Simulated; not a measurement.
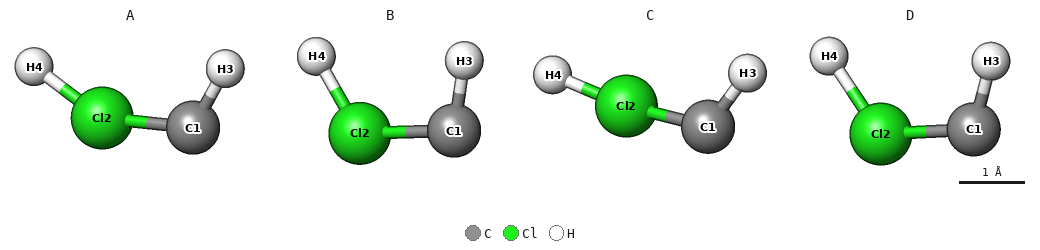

4 geometries from one relaxation of CH$_{2}$Cl (charge +1), in shuffled order. A ball-and-stick model, seen at a tilt.

These are results of an electronic-structure code, RKS PBE-D4/def2-SVP, not measurements. (force threshold 0.03 eV/Å; at most 250 steps)

Put them in the order of the run, from the start to the converged end.

Answer. C, A, D, B. They are steps 0, 1, 3, 9, at +1.914 eV, +0.673 eV, +0.076 eV relative to the last. The atom that moves furthest after the best rigid fit is H4 (0.52 Å). By element the largest moves are H 0.52 Å, Cl 0.44 Å, C 0.12 Å. Some distances before and after: C1–Cl2 1.585 → 1.719 Å, Cl2–H4 1.330 → 1.378 Å, C1–H3 1.091 → 1.129 Å. Among the angles between lasting bonds that change: C1–Cl2–H4 164.6° → 118.0°, Cl2–C1–H3 119.3° → 106.3°. Over 7 accepted moves (9 points after the start) the energy falls by 1.914 eV. Largest force component: 4 eV/Å at the start, 0.0088 eV/Å at the end. The line search rejected the trial steps at points 4, 8 of the run, counted from 0. Cost: 3.3 s on 2 threads of Arm Neoverse V2, on a shared host.
